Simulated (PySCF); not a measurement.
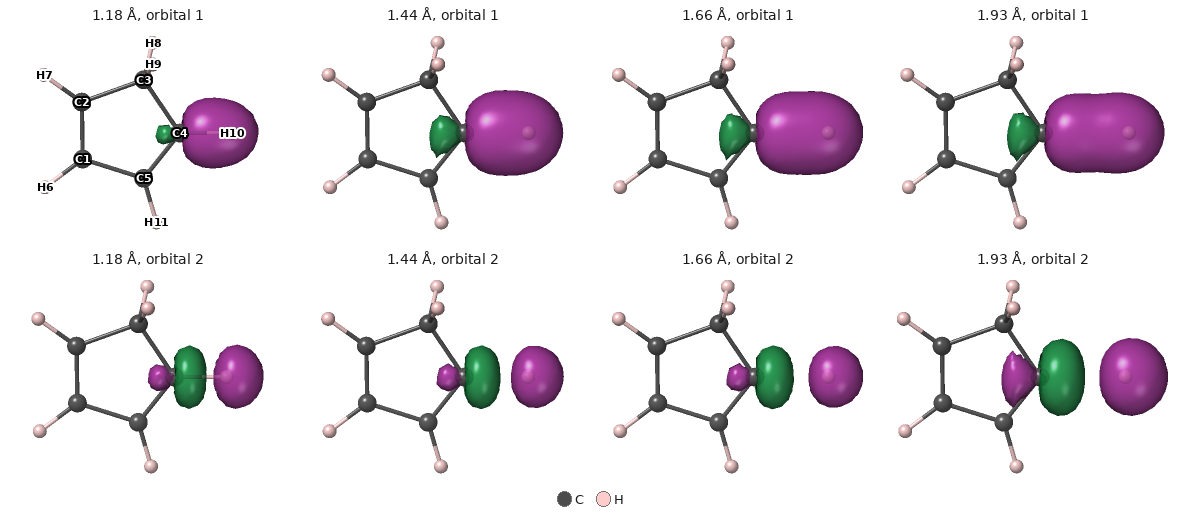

*C$_{5}$H$_{6}$, SMILES `C1=CCC=C1`. Rigid stretch of the C4–H10 bond. The two CASSCF(2,2) natural orbitals nearest half filling (orbital 1 the more occupied).*

Level of theory: def2-SVP basis (PySCF), at a geometry from GFN2-xTB. No frequency check shows the geometry to be a minimum.

Q: How do the occupations change along the stretch?

A: 1.18 Å: 1.98 and 0.02; 1.44 Å: 1.95 and 0.05; 1.66 Å: 1.91 and 0.09; 1.93 Å: 1.82 and 0.18. At the longest distance computed (3.00 Å) they are 1.28 and 0.72, and the effective number of unpaired electrons is 1.7.

UHF's ⟨S²⟩ passes 1 along the scan (up to 1.53), so it also polarises electrons outside the stretched bond; its energy lowering isn't due to that bond alone.

UHF already breaks spin symmetry near equilibrium here (⟨S²⟩ = 0.37 at 1.07 Å), for reasons apart from this bond.

Q: How much energy does the stretch cost?

A: By CASSCF, 4.7 eV from the lowest point of the scan (1.07 Å) to 3.00 Å; RHF gives 7.9 eV from its own lowest point. The fragments aren't relaxed and dynamic correlation is missing, so this isn't a bond dissociation energy.

The PySCF run behind this (11 atoms in its input) took 2 min on one thread of Intel Xeon 6975P-C (Granite Rapids). The host was shared, so the time is rough.
